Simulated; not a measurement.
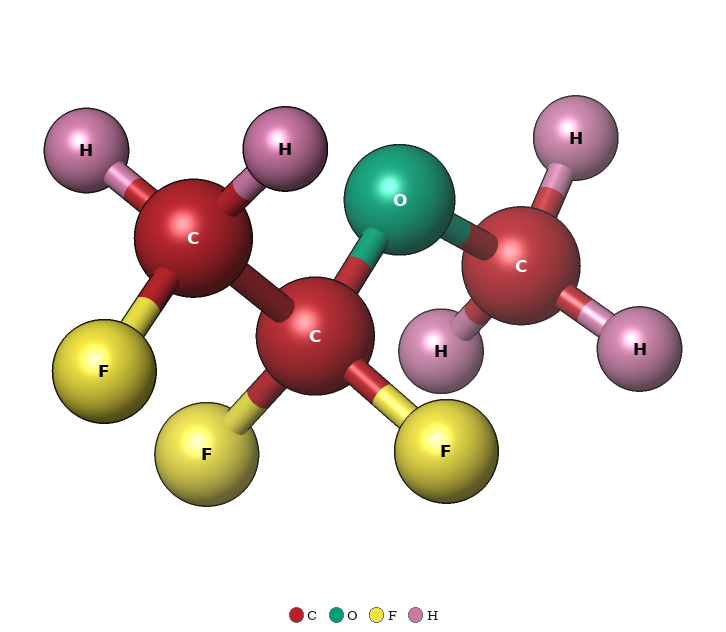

The structure as it stands in the input.

Input:

```yaml
crystal:
  periodic: [false, false, false]
  atoms:
    - {symbol: C, position_ang: [-1.488863, 1.094053, -0.410898]}
    - {symbol: O, position_ang: [-0.473270, 0.526099, 0.412098]}
    - {symbol: C, position_ang: [0.350899, -0.353141, -0.189972]}
    - {symbol: F, position_ang: [-0.336224, -1.401514, -0.713209]}
    - {symbol: F, position_ang: [0.994357, 0.210304, -1.245360]}
    - {symbol: C, position_ang: [1.350493, -0.838098, 0.840139]}
    - {symbol: F, position_ang: [2.206410, -1.738959, 0.272976]}
    - {symbol: H, position_ang: [-2.153431, 0.318987, -0.796156]}
    - {symbol: H, position_ang: [-2.046876, 1.769386, 0.233269]}
    - {symbol: H, position_ang: [-1.049079, 1.653288, -1.238320]}
    - {symbol: H, position_ang: [0.806936, -1.315136, 1.658418]}
    - {symbol: H, position_ang: [1.915549, 0.019731, 1.210917]}
basis:
  gaussian: {orbitals: def2-SVP}
hamiltonian: {xc: {name: revPBE}}
md: {timestep: 0.5 fs, n_steps: 30, ensemble: nvt_langevin, temperature: 1000, initial_velocities: maxwell_boltzmann, friction: 0.01, seed: 300}
```

Command:

```sh
dft run in.yaml --threads 4 --pin off --events-out ev --progress --plain --max-ram 11315MiB
```

Result (its end):

```
mean field -13374.60033705 eV, -491.5074967570 hartree, gradient 2.2e-5 eV, S^2 0.000000; 1 other end points of the search recorded, 0 dependent functions left out
the calculation of the forces begins
reference -13374.60037394 eV, -491.5074981127 hartree; 29, 29 occupied and 94, 94 virtual orbitals, 1351 factors
md step    30: t =    15.00 fs  T =   694.1 K  F+E_penalty+E_count = -13374.60033705 eV  E_kin = 1.076706 eV  (30 SCF iters)
Total energy: -13374.60037394 eV, -491.5074981127 hartree
Atom 0 at    -1.581889     1.202073    -0.586383 Å, force     1.360027     0.008904     0.251330 eV/Å
Atom 1 at    -0.553206     0.581303     0.393216 Å, force     0.659055    -0.263608    -1.817746 eV/Å
Atom 2 at     0.392990    -0.323571    -0.188149 Å, force    -1.197050     0.584924    -1.119032 eV/Å
Atom 3 at    -0.321982    -1.424450    -0.664905 Å, force     0.282246     0.035493     0.148418 eV/Å
Atom 4 at     1.007959     0.176765    -1.325161 Å, force    -0.180482     0.290997     0.490967 eV/Å
Atom 5 at     1.400374    -0.825272     0.852136 Å, force     0.597631     1.260942     0.969997 eV/Å
Atom 6 at     2.301750    -1.804011     0.416547 Å, force    -0.985283     0.963212     0.149815 eV/Å
Atom 7 at    -1.841490     0.490949    -1.448240 Å, force    -0.069042     0.321518     1.288960 eV/Å
Atom 8 at    -2.431218     1.448295     0.163844 Å, force     0.974853    -0.121042    -1.480363 eV/Å
Atom 9 at    -1.088180     2.109136    -1.158636 Å, force    -0.858017    -1.082010     1.387484 eV/Å
Atom 10 at     0.674685    -1.178586     1.570043 Å, force    -0.253557    -1.167444     1.039593 eV/Å
Atom 11 at     1.926471     0.021226     1.452760 Å, force    -0.330382    -0.831886    -1.309421 eV/Å
Dipole moment:    -0.322928     0.383751     0.146843 e Å
```

The calculation finished and met its thresholds.

Time and hardware: the run behind this (12 atoms in its input) took 23 s (wall time) on 4 threads of Intel Xeon 6975P-C. The host was shared, and the program was a development build.
